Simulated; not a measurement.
# NiTe2: single point

Computed with an electronic-structure code (DFT PBE, spin-orbit coupling, plane waves, PAW, unless a step's input says otherwise).

## 1. The structure to begin with

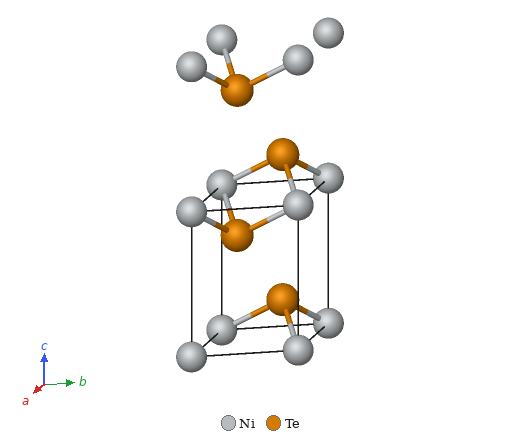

The starting structure, seen slightly off an axis (nickel light grey, tellurium orange). 1×1×2 cells are drawn. Atoms on the faces are drawn again on the opposite ones.

As a file:

```
CELL_PARAMETERS angstrom
3.85500 0.00000 0.00000
-1.92750 3.33853 0.00000
0.00000 0.00000 5.26590
ATOMIC_POSITIONS crystal
Ni 0.00000 0.00000 0.00000
Te 0.33333 0.66667 0.24000
Te 0.66667 0.33333 0.76000
```

## 2. Single point: NiTe2

Contents of input.yaml:

```yaml
crystal:
  lattice:
    - [3.855, 0.0, 0.0]
    - [-1.9275, 3.3385279316, 0.0]
    - [0.0, 0.0, 5.2659]
  atoms:
    - { symbol: Ni, position: [0.0, 0.0, 0.0] }
    - { symbol: Te, position: [0.3333333333, 0.6666666667, 0.24] }
    - { symbol: Te, position: [0.6666666667, 0.3333333333, 0.76] }
scf:
  occupations: { method: gaussian, width: 0.03 }
output: {}
hamiltonian:
  xc: pbe
kpoints:
  mp_grid: { grid: [15, 15, 12] }
magnetization:
  noncollinear: true
  spin_orbit: true
```

Run with:

```
$ dft run input.yaml --threads 4 --pin off --max-ram 12288MiB --backend cpu --events-out ev --progress --plain --runs-dir out
```

What time and memory should one allow on 4 threads of Arm Neoverse V1, shared host?

About 60 s, with a peak of 1.7 GiB.
